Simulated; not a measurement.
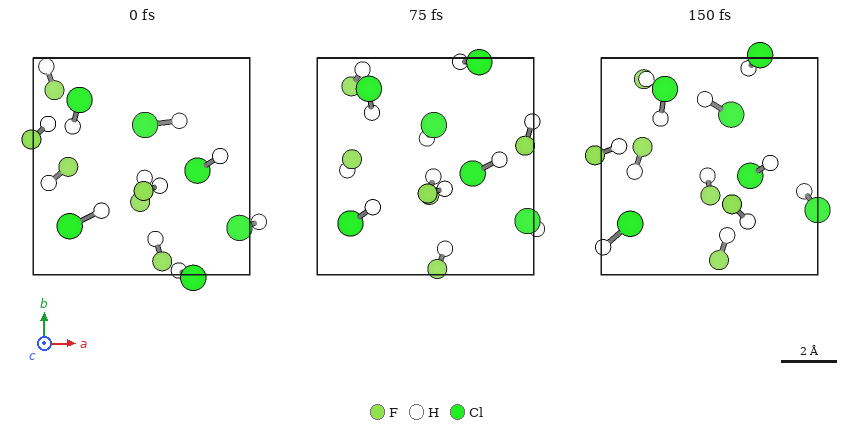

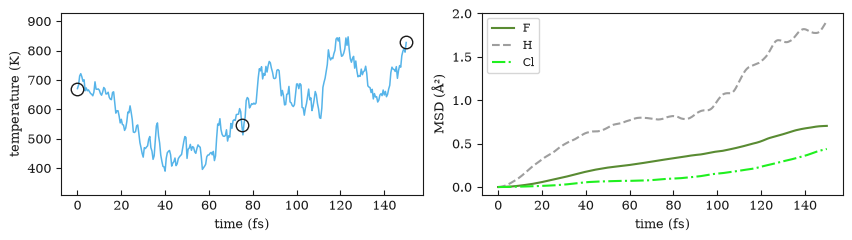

Molecular dynamics of a periodic cell with 6 HF + 6 HCl at 1.103 g/cm³, 150 fs long. Frames and the history of the run. The picture is a ball-and-stick view of the simulation cell, seen along the c axis. Atoms that leave the cell re-enter on the other side.

Method: DFT PBE, scalar-relativistic, plane waves, PAW. Run with plane-wave cutoff 420 eV; k-point mesh 1 × 1 × 1; Fermi-Dirac smearing 0.05 eV; Langevin thermostat (NVT); set temperature 700 K; time step 0.5 fs; friction 0.02 per fs.

**What do the frames and curves show?**

In the second half of the run the atoms are, in the root-mean-square, this far from where they began (common drift taken out): H 1.14 Å, F 0.71 Å, Cl 0.47 Å. The heavy atoms stay within a fraction of a molecule's size of their starting places, while the hydrogen atoms travel further, as molecules turn; so short a run doesn't tell a liquid from a solid. Over the second half the temperature averages 696 K (spread ±72 K). The potential energy still changes at the end, so equilibrium isn't shown. The potential energy in the second half lies on average 70.1 meV per atom above the first frame.

Limits of the set-up: the periodic images lie only 8.0 Å apart, so the values are limited by the cell's size.

Cost: 5 min on 1 thread of AMD EPYC 9R45 96-Core Processor (Zen 5), with other jobs on the host, peak memory 0.53 GiB.
